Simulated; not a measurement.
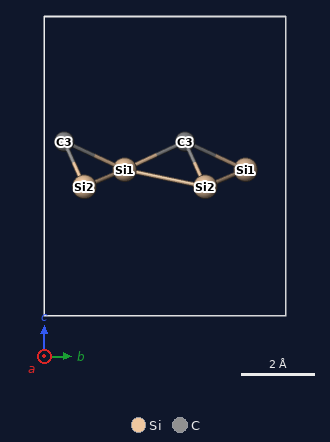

Figure 1. The starting structure (ball-and-stick view of the 1 × 2 repeat of the cell, with the vacuum cut short, along the a axis; atoms are numbered from 1 in the order of the input). An atom can appear more than once, as a periodic image.

## Run report: Si2C, geometry relaxation (part 1 of 2)

- system: Si2C (slab, 3 atoms in the cell)
- method: DFT PBE+D3(BJ), scalar-relativistic, plane waves, PAW, PAW set soft_1, spin-polarised

The input holds or restrains some coordinates. Forces given for the steps count only the free coordinates. Figures and captions count atoms from 1; the log counts them from 0 in places.

The program's output
```
Engine: dft, x86_64-unknown-linux-gnu
Pseudopotentials: kind: paw
Pseudopotential: Si, paw, valence charge 4, recommended cutoff 420 eV (normal), [file]
Pseudopotential: C, paw, valence charge 4, recommended cutoff 420 eV (normal), [file]
Functional definition: PBE
  parameter kappa = 0.804
  parameter beta = 0.06672455060314922
  exchange = pbe_x(kappa = kappa, mu = beta*pi^2/3)
  correlation = pbe_c(beta = beta)
Crystal: 3 atoms, lattice volume = 204.748 Å³
Basis set: ecut = 420 eV, 4001 PW (Γ), exchange–correlation on 54×54×216 points (8 copies of the dense FFT grid, shifted against one another)
Bands: 11, of which v1, the nominal top of the filled ones, is band 6 counted from 1 (5 counted from 0)
Symmetry: 2 space group operations
k-points: 25 of 81 (time reversal used)
Non-local potential: Si, projectors of the file, l = 0: 2, l = 1: 2, l = 2: 1
Non-local potential: C, projectors of the file, l = 0: 2, l = 1: 2, l = 2: 1
PAW form: soft (Blöchl's): semilocal exchange-correlation on the pseudo side does not see the compensation charge
PAW one-centre angular grid: Si, 110 points (default); XC on 64 Gauss nodes
PAW one-centre angular grid: C, 110 points (default); XC on 64 Gauss nodes
Initial density: superposition of atomic densities (neutral atoms: chi_scale 0, normalization atom)
Starting moments: Σ|m| = 2 μB on 1 of 3 sites
Initial wavefunctions: pseudopotential atomic-orbital guess
Functional: x = pbe(κ = 0.804, μ = 0.2195149727645171), c = pbe(β = 0.06672455060314922)
SCF iter   1: F=—  HF=-1519.126824 eV  |F-HF|=—  |Δ(HF+E_count)|=         —  Δρ=4.26e-2 (↑1.58e-2 ↓4.26e-2)  dr2=1.03e1  dr2_m=7.76e-1  M=0.012 μB ∫|m|=0.761 μB  β_m=0.30  ethr=3.10e-3  p=-0.000 e·Å  D=-2.29e-8 V/Å  ΔV_dip=0.00 eV  dr2_dipole=6.35e-1  V_vac-E_F(+/−)=7.06/7.06 eV  ⟨swp⟩=10.0  Hψ=5972  notcnv=0
efield: sawtooth ramp at fractional position 0.7694 (placed from the atoms, in the widest stretch of the axis that holds none; the zero of the levels goes with the place), width 0.0400; the density the first Hamiltonian is built on has a dipole p = -0.000 e·Å; the dipole correction subtracts the counter field D = -2.29e-8 V/Å, which shifts the + side's vacuum level by +0.00 eV against the − side's; the planar-averaged density in the ramp window peaks in size at 5.2e-8 e/Å³
preconditioner: auto → LDOS  [metal: Δε(μ)=0.093 eV  Ē_g=8.809 eV  σ=0.100 eV  W_gap=0.42  n_scr=8 (ndim 8)  ℏωp=8.3 eV  f_vac=0.637  D(μ)=0.22/eV (n_scr^D=2)]
spin=Collinear: LDOS preconditioning applied to the charge; magnetization (m = ρ↑ − ρ↓) channel mixes plain (no charge-response kernel on spin).
SCF iter   2: F=—  HF=-1517.737968 eV  |F-HF|=—  |Δ(HF+E_count)|=    1.39e0  Δρ=2.40e-2 (↑1.06e-2 ↓2.40e-2)  dr2=1.91e0  dr2_m=4.02e-1  M=0.014 μB ∫|m|=0.634 μB  β_m=0.30  ethr=3.10e-3  p=-0.077 e·Å  D=-6.76e-2 V/Å  ΔV_dip=1.08 eV  dr2_dipole=9.06e-2  V_vac-E_F(+/−)=6.78/5.70 eV  ⟨swp⟩=3.5  Hψ=1682  notcnv=0  defer=32  κ⁻¹=1.0e0(r=1)
SCF iter   3: F=—  HF=-1517.515131 eV  |F-HF|=—  |Δ(HF+E_count)|=   2.23e-1  Δρ=1.17e-2 (↑1.17e-2 ↓1.09e-2)  dr2=8.43e-2  dr2_m=2.17e-1  M=0.064 μB ∫|m|=0.527 μB  β_m=0.30  ethr=3.10e-3  p=-0.124 e·Å  D=-1.10e-1 V/Å  ΔV_dip=1.76 eV  dr2_dipole=3.12e-3  V_vac-E_F(+/−)=6.27/4.52 eV  ⟨swp⟩=4.0  Hψ=1450  notcnv=0  defer=34  κ⁻¹=5.9e-3(r=2)
SCF iter   4: F=—  HF=-1517.611746 eV  |F-HF|=—  |Δ(HF+E_count)|=   9.66e-2  Δρ=9.41e-3 (↑7.91e-3 ↓9.41e-3)  dr2=4.29e-2  dr2_m=1.37e-1  M=0.019 μB ∫|m|=0.441 μB  β_m=0.30  ethr=7.03e-4  p=-0.107 e·Å  D=-9.45e-2 V/Å  ΔV_dip=1.51 eV  dr2_dipole=5.89e-3  V_vac-E_F(+/−)=6.05/4.54 eV  ⟨swp⟩=3.2  Hψ=1301  notcnv=0  defer=42  κ⁻¹=1.9e-3(r=3)
SCF iter   5: F=—  HF=-1517.667503 eV  |F-HF|=—  |Δ(HF+E_count)|=   5.58e-2  Δρ=6.73e-3 (↑6.68e-3 ↓6.73e-3)  dr2=6.41e-3  dr2_m=8.31e-2  M=0.011 μB ∫|m|=0.370 μB  β_m=0.30  ethr=3.57e-4  p=-0.117 e·Å  D=-1.03e-1 V/Å  ΔV_dip=1.65 eV  dr2_dipole=8.54e-4  V_vac-E_F(+/−)=6.05/4.40 eV  ⟨swp⟩=1.8  Hψ=640  notcnv=0  defer=42  κ⁻¹=2.3e-4(r=4)
SCF iter   6: F=—  HF=-1517.704204 eV  |F-HF|=—  |Δ(HF+E_count)|=   3.67e-2  Δρ=5.21e-3 (↑5.21e-3 ↓5.20e-3)  dr2=2.22e-4  dr2_m=5.09e-2  M=0.006 μB ∫|m|=0.311 μB  β_m=0.30  ethr=5.34e-5  p=-0.127 e·Å  D=-1.12e-1 V/Å  ΔV_dip=1.79 eV  dr2_dipole=4.84e-6  V_vac-E_F(+/−)=6.09/4.31 eV  ⟨swp⟩=2.5  Hψ=983  notcnv=0  defer=43  κ⁻¹=1.3e-5(r=5)
SCF iter   7: F=—  HF=-1517.726241 eV  |F-HF|=—  |Δ(HF+E_count)|=   2.20e-2  Δρ=4.18e-3 (↑4.06e-3 ↓4.18e-3)  dr2=2.80e-4  dr2_m=3.18e-2  M=0.003 μB ∫|m|=0.261 μB  β_m=0.30  ethr=1.85e-6  p=-0.127 e·Å  D=-1.12e-1 V/Å  ΔV_dip=1.79 eV  dr2_dipole=4.18e-5  V_vac-E_F(+/−)=6.11/4.32 eV  ⟨swp⟩=3.6  Hψ=1108  notcnv=0  defer=43
Mixer restart at iter 7: flushing history
spin-set hold released at iteration 7 (site moments contracting): the magnetisation degrees of freedom join the quasi-Newton model from the next iteration; the mixer history was flushed
SCF iter   8: F=—  HF=-1517.740114 eV  |F-HF|=—  |Δ(HF+E_count)|=   1.39e-2  Δρ=3.30e-3 (↑3.23e-3 ↓3.30e-3)  dr2=1.23e-4  dr2_m=2.00e-2  M=0.002 μB ∫|m|=0.219 μB  β_m=0.57  ethr=1.85e-6  p=-0.128 e·Å  D=-1.13e-1 V/Å  ΔV_dip=1.81 eV  dr2_dipole=1.26e-5  V_vac-E_F(+/−)=6.13/4.32 eV  ⟨swp⟩=3.3  Hψ=1039  notcnv=0  defer=43
density mixer auto → msr1: a metal under ldos (density of states about μ 0.60 of a free-electron gas's, 8 screened modes)
SCF iter   9: F=—  HF=-1517.764731 eV  |F-HF|=—  |Δ(HF+E_count)|=   2.46e-2  Δρ=6.68e-4 (↑6.47e-4 ↓6.68e-4)  dr2=1.08e-4  dr2_m=8.06e-4  M=-0.000 μB ∫|m|=0.066 μB  β_m=0.81  ethr=1.02e-6  p=-0.129 e·Å  D=-1.14e-1 V/Å  ΔV_dip=1.83 eV  dr2_dipole=1.88e-5  V_vac-E_F(+/−)=6.17/4.34 eV  ⟨swp⟩=4.7  Hψ=1453  notcnv=0  defer=43
SCF iter  10: F=—  HF=-1517.766442 eV  |F-HF|=—  |Δ(HF+E_count)|=   1.71e-3  Δρ=2.39e-4 (↑2.39e-4 ↓1.94e-4)  dr2=3.51e-4  dr2_m=7.47e-5  M=-0.000 μB ∫|m|=0.022 μB  β_m=0.79  ethr=8.97e-7  p=-0.132 e·Å  D=-1.17e-1 V/Å  ΔV_dip=1.86 eV  dr2_dipole=6.79e-5  V_vac-E_F(+/−)=6.18/4.32 eV  ⟨swp⟩=3.8  Hψ=1217  notcnv=0  defer=42
SCF iter  11: F=—  HF=-1517.766587 eV  |F-HF|=—  |Δ(HF+E_count)|=   1.45e-4  Δρ=1.24e-4 (↑8.39e-5 ↓1.24e-4)  dr2=4.87e-5  dr2_m=1.83e-5  M=0.000 μB ∫|m|=0.011 μB  β_m=0.89  ethr=8.97e-7  p=-0.130 e·Å  D=-1.15e-1 V/Å  ΔV_dip=1.83 eV  dr2_dipole=8.22e-6  V_vac-E_F(+/−)=6.17/4.34 eV  ⟨swp⟩=2.1  Hψ=829  notcnv=0  defer=42
SCF iter  12: F=—  HF=-1517.766639 eV  |F-HF|=—  |Δ(HF+E_count)|=   5.18e-5  Δρ=5.40e-5 (↑5.40e-5 ↓3.60e-5)  dr2=8.81e-6  dr2_m=2.93e-6  M=0.000 μB ∫|m|=0.004 μB  β_m=0.84  ethr=1.30e-7  p=-0.130 e·Å  D=-1.15e-1 V/Å  ΔV_dip=1.84 eV  dr2_dipole=2.26e-7  V_vac-E_F(+/−)=6.17/4.33 eV  ⟨swp⟩=21.8  Hψ=7483  notcnv=0
SCF iter  13: F=—  HF=-1517.766646 eV  |F-HF|=—  |Δ(HF+E_count)|=   6.72e-6  Δρ=1.79e-5 (↑1.66e-5 ↓1.79e-5)  dr2=3.26e-7  dr2_m=5.18e-7  M=0.000 μB ∫|m|=0.002 μB  β_m=0.92  ethr=7.34e-8  p=-0.130 e·Å  D=-1.15e-1 V/Å  ΔV_dip=1.84 eV  dr2_dipole=1.74e-14  V_vac-E_F(+/−)=6.17/4.33 eV  ⟨swp⟩=15.9  Hψ=5291  notcnv=0
SCF iter  14: F=—  HF=-1517.766647 eV  |F-HF|=—  |Δ(HF+E_count)|=   1.50e-6  Δρ=4.56e-6 (↑4.56e-6 ↓4.23e-6)  dr2=3.91e-8  dr2_m=3.11e-8  M=0.000 μB ∫|m|=0.000 μB  β_m=0.89  ethr=2.71e-9  p=-0.130 e·Å  D=-1.15e-1 V/Å  ΔV_dip=1.84 eV  dr2_dipole=5.29e-10  V_vac-E_F(+/−)=6.17/4.33 eV  ⟨swp⟩=14.0  Hψ=4921  notcnv=0
SCF iter  15: F=—  HF=-1517.766647 eV  |F-HF|=—  |Δ(HF+E_count)|=   7.94e-8  Δρ=1.96e-6 (↑1.27e-6 ↓1.96e-6)  dr2=4.56e-9  dr2_m=4.48e-9  M=0.000 μB ∫|m|=0.000 μB  β_m=0.93  ethr=3.26e-10  p=-0.130 e·Å  D=-1.15e-1 V/Å  ΔV_dip=1.84 eV  dr2_dipole=7.06e-11  V_vac-E_F(+/−)=6.17/4.33 eV  ⟨swp⟩=11.8  Hψ=4026  notcnv=0
SCF iter  16: F=-1517.766647 eV  HF=-1517.766647 eV  |F-HF|=1.09e-9  |Δ(HF+E_count)|=   1.46e-8  Δρ=7.01e-7 (↑7.01e-7 ↓4.80e-7)  dr2=9.18e-10  dr2_m=4.79e-10  M=0.000 μB ∫|m|=0.000 μB  ethr=3.80e-11  p=-0.130 e·Å  D=-1.15e-1 V/Å  ΔV_dip=1.84 eV  dr2_dipole=2.69e-12  V_vac-E_F(+/−)=6.17/4.33 eV  ⟨swp⟩=10.0  Hψ=3656  notcnv=0
WARN: the starting moments were not kept: the SCF closed with an absolute magnetisation of 5.9e-5 μB, where they sum to 2 μB in size (1 site). That is at most 0.1 of that sum. Measured as dr2_m measures the in/out step, that magnetisation stands 4.8e-10 eV from none, at or under the dr2_threshold of 1.6e-5 eV: it is no larger than a step whose dr2_m would equal this threshold. The system may hold no moment; this SCF shows only that its start led to no more than that. To try another start: raise the starting moments (crystal.atoms[].spin, magnetization.per_species, magnetization.initial_magnetization, or on a non-collinear deck that types none of these the spinor_matrix: blocks that start its atoms; where the total moment is fixed, keep their sum and leave initial_magnetization as it is; typed ones take the place of any that the run laid by itself, positive ones on a crystal's lanthanoids without a Hubbard term where scf.initial_density.shell_occupations: [] is typed) or, if the notice of its spin-set hold's release reads "site moments contracting" or "site moments show no strong build", lengthen the hold (scf.mixing.spin_hold: { on: { confirm: 4 } }). Each may lead to a state that holds a moment. A second SCF, from the converged charge density, with the starting moments and any scf.initial_density.shell_occupations laid on it anew, would have followed, and was not run: the deck does not ask for one (magnetization.retry_lost_moments is false, the default). To let it run, set magnetization.retry_lost_moments: true and run the deck again, where that key's refused combinations let it; where memory then withholds it, that run's warning says so.
SCF 1 converged in 16 iterations: F = -1517.766647 eV  dr2 = 9.18e-10
  greatest PAW one-centre occupation: 0.687 electrons in one spin orbital (limit 2), on the C atom at site 2 (counted from 0), in its partial waves of l = 0
relax step   1: F+E_penalty+E_count = -1517.76664741 eV  Δ(F+E_penalty+E_count) = +0.000e0 eV  max|allowed force component| = 1.548e0 eV/Å  Δτ_max = 0.0000 Å  (16 SCF iters, dr2 threshold 1.56e-5 eV, accepted)
Initial density: handed on by an earlier stage of this run
Starting moments: Σ|m| = 2 μB on 1 of 3 sites; this step starts from the density that it was given
Initial wavefunctions: those handed on with the density
iter 1 solved again at ethr=1.26e-4 eV; its pass at ethr=3.10e-3 eV (dr2=1.51e-2 eV) is discarded
SCF iter   1: F=—  HF=-1517.810067 eV  |F-HF|=—  |Δ(HF+E_count)|=         —  Δρ=2.02e-3 (↑9.43e-4 ↓2.02e-3)  dr2=1.61e-2  dr2_m=1.71e-3  M=0.001 μB ∫|m|=0.037 μB  β_m=0.30  ethr=1.26e-4  p=-0.130 e·Å  D=-1.15e-1 V/Å  ΔV_dip=1.84 eV  dr2_dipole=1.21e-5  V_vac-E_F(+/−)=6.18/4.34 eV  ⟨swp⟩=1.2  Hψ=2578  notcnv=0  defer=46
efield: sawtooth ramp at fractional position 0.7694 (handed on by an earlier solve), width 0.0400; the density the first Hamiltonian is built on has a dipole p = -0.130 e·Å; the dipole correction subtracts the counter field D = -1.15e-1 V/Å, which shifts the + side's vacuum level by +1.84 eV against the − side's; the planar-averaged density in the ramp window peaks in size at 3.6e-7 e/Å³
preconditioner: auto → none  [insulator: Δε(μ)=0.217 eV  Ē_g=9.148 eV  σ=0.100 eV  W_gap=0.87  n_scr=8 (ndim 8)  ℏωp=9.0 eV  f_vac=0.665  D(μ)=0.09/eV (n_scr^D=0)  ε∞_Penn≈2.0]
SCF iter   2: F=—  HF=-1517.807039 eV  |F-HF|=—  |Δ(HF+E_count)|=   3.03e-3  Δρ=1.17e-3 (↑5.99e-4 ↓1.17e-3)  dr2=3.21e-3  dr2_m=1.03e-3  M=0.001 μB ∫|m|=0.031 μB  β_m=0.30  ethr=1.26e-4  p=-0.129 e·Å  D=-1.14e-1 V/Å  ΔV_dip=1.82 eV  dr2_dipole=3.66e-4  V_vac-E_F(+/−)=6.24/4.42 eV  ⟨swp⟩=2.4  Hψ=768  notcnv=0  defer=46  κ⁻¹=1.0e0(r=1)
density mixer auto → broyden: gapped, with few screened modes (density of states about μ 0.64 of a free-electron gas's, 8 screened modes)
SCF iter   3: F=—  HF=-1517.807527 eV  |F-HF|=—  |Δ(HF+E_count)|=   4.88e-4  Δρ=7.65e-4 (↑6.23e-4 ↓7.65e-4)  dr2=2.89e-3  dr2_m=6.12e-4  M=0.001 μB ∫|m|=0.026 μB  β_m=0.30  ethr=2.68e-5  p=-0.137 e·Å  D=-1.21e-1 V/Å  ΔV_dip=1.94 eV  dr2_dipole=4.51e-4  V_vac-E_F(+/−)=6.31/4.37 eV  ⟨swp⟩=2.3  Hψ=686  notcnv=0  defer=46  κ⁻¹=3.6e-1(r=2)
SCF iter   4: F=—  HF=-1517.807581 eV  |F-HF|=—  |Δ(HF+E_count)|=   5.39e-5  Δρ=5.01e-4 (↑4.49e-4 ↓5.01e-4)  dr2=1.21e-4  dr2_m=3.62e-4  M=0.001 μB ∫|m|=0.022 μB  β_m=0.35  ethr=2.41e-5  p=-0.133 e·Å  D=-1.18e-1 V/Å  ΔV_dip=1.88 eV  dr2_dipole=1.13e-7  V_vac-E_F(+/−)=6.28/4.40 eV  ⟨swp⟩=1.7  Hψ=631  notcnv=0  defer=46  κ⁻¹=3.9e-3(r=3)
SCF iter   5: F=—  HF=-1517.808210 eV  |F-HF|=—  |Δ(HF+E_count)|=   6.29e-4  Δρ=1.62e-4 (↑1.62e-4 ↓1.33e-4)  dr2=8.55e-6  dr2_m=3.93e-5  M=0.000 μB ∫|m|=0.011 μB  β_m=0.41  ethr=1.01e-6  p=-0.133 e·Å  D=-1.17e-1 V/Å  ΔV_dip=1.88 eV  dr2_dipole=8.93e-8  V_vac-E_F(+/−)=6.27/4.39 eV  ⟨swp⟩=2.3  Hψ=876  notcnv=0  defer=46  κ⁻¹=1.6e-4(r=4)
iter 6 did not close the SCF: its close was put off for a magnetic moment that had not settled (scf_convergence_deferred on its scf_iter line)
SCF iter   6: F=-1517.808283 eV  HF=-1517.808274 eV  |F-HF|=8.89e-6  |Δ(HF+E_count)|=   6.38e-5  Δρ=7.38e-5 (↑7.38e-5 ↓6.47e-5)  dr2=2.30e-6  dr2_m=8.18e-6  M=0.000 μB ∫|m|=0.006 μB  β_m=0.36  ethr=7.12e-8  p=-0.133 e·Å  D=-1.18e-1 V/Å  ΔV_dip=1.88 eV  dr2_dipole=3.50e-8  V_vac-E_F(+/−)=6.27/4.39 eV  ⟨swp⟩=20.3  Hψ=6466  notcnv=0  κ⁻¹=8.1e-5(r=5)
iter 7 did not close the SCF: its close was put off for a magnetic moment that had not settled (scf_convergence_deferred on its scf_iter line)
SCF iter   7: F=-1517.808290 eV  HF=-1517.808287 eV  |F-HF|=2.86e-6  |Δ(HF+E_count)|=   1.37e-5  Δρ=3.69e-5 (↑3.55e-5 ↓3.69e-5)  dr2=4.70e-7  dr2_m=2.28e-6  M=0.000 μB ∫|m|=0.004 μB  β_m=0.30  ethr=1.91e-8  p=-0.133 e·Å  D=-1.18e-1 V/Å  ΔV_dip=1.88 eV  dr2_dipole=1.17e-10  V_vac-E_F(+/−)=6.27/4.40 eV  ⟨swp⟩=11.5  Hψ=4932  notcnv=0  κ⁻¹=1.9e-5(r=6)
iter 8 did not close the SCF: its close was put off for a magnetic moment that had not settled (scf_convergence_deferred on its scf_iter line)
SCF iter   8: F=-1517.808293 eV  HF=-1517.808293 eV  |F-HF|=4.01e-7  |Δ(HF+E_count)|=   5.48e-6  Δρ=1.33e-5 (↑1.33e-5 ↓1.19e-5)  dr2=8.23e-8  dr2_m=2.79e-7  M=0.000 μB ∫|m|=0.001 μB  β_m=0.30  ethr=3.92e-9  p=-0.133 e·Å  D=-1.18e-1 V/Å  ΔV_dip=1.88 eV  dr2_dipole=8.41e-10  V_vac-E_F(+/−)=6.27/4.40 eV  ⟨swp⟩=10.6  Hψ=4894  notcnv=0  κ⁻¹=6.6e-7(r=7)
iter 9 did not close the SCF: its close was put off for a magnetic moment that had not settled (scf_convergence_deferred on its scf_iter line)
SCF iter   9: F=-1517.808294 eV  HF=-1517.808294 eV  |F-HF|=7.68e-8  |Δ(HF+E_count)|=   7.11e-7  Δρ=5.48e-6 (↑5.48e-6 ↓5.39e-6)  dr2=1.41e-8  dr2_m=5.15e-8  M=0.000 μB ∫|m|=0.001 μB  β_m=0.30  ethr=6.86e-10  p=-0.133 e·Å  D=-1.18e-1 V/Å  ΔV_dip=1.88 eV  dr2_dipole=1.27e-9  V_vac-E_F(+/−)=6.27/4.40 eV  ⟨swp⟩=8.5  Hψ=4055  notcnv=0  κ⁻¹=1.5e-7(r=8)
SCF iter  10: F=-1517.808294 eV  HF=-1517.808294 eV  |F-HF|=1.66e-8  |Δ(HF+E_count)|=   1.34e-7  Δρ=2.72e-6 (↑2.55e-6 ↓2.72e-6)  dr2=4.22e-9  dr2_m=1.12e-8  M=0.000 μB ∫|m|=0.000 μB  ethr=1.17e-10  p=-0.133 e·Å  D=-1.18e-1 V/Å  ΔV_dip=1.88 eV  dr2_dipole=3.44e-11  V_vac-E_F(+/−)=6.27/4.40 eV  ⟨swp⟩=7.4  Hψ=3699  notcnv=0
the starting moments were not kept: the SCF closed with an absolute magnetisation of 2.3e-4 μB, where they sum to 2 μB in size (1 site). That is at most 0.1 of that sum. Measured as dr2_m measures the in/out step, that magnetisation stands 1.0e-8 eV from none, at or under the dr2_threshold of 1.0e-4 eV: it is no larger than a step whose dr2_m would equal this threshold.
SCF 2 converged in 10 iterations: F = -1517.808294 eV  dr2 = 4.22e-9
[... from here on the iterations of each SCF are left out, up to the last one ...]
```

Time and hardware: the PBE+D3(BJ) relaxation behind this (3 atoms in its input) took 81 s on one thread of Intel Xeon Platinum 8488C (Sapphire Rapids), with a peak memory of 0.51 GiB. Launch command: `dft run input.yaml --threads 1 --pin off --max-ram 3072MiB --backend cpu --events-out ev --progress --plain --runs-dir out`. The host was shared, so the time is rough. The program was a development build.
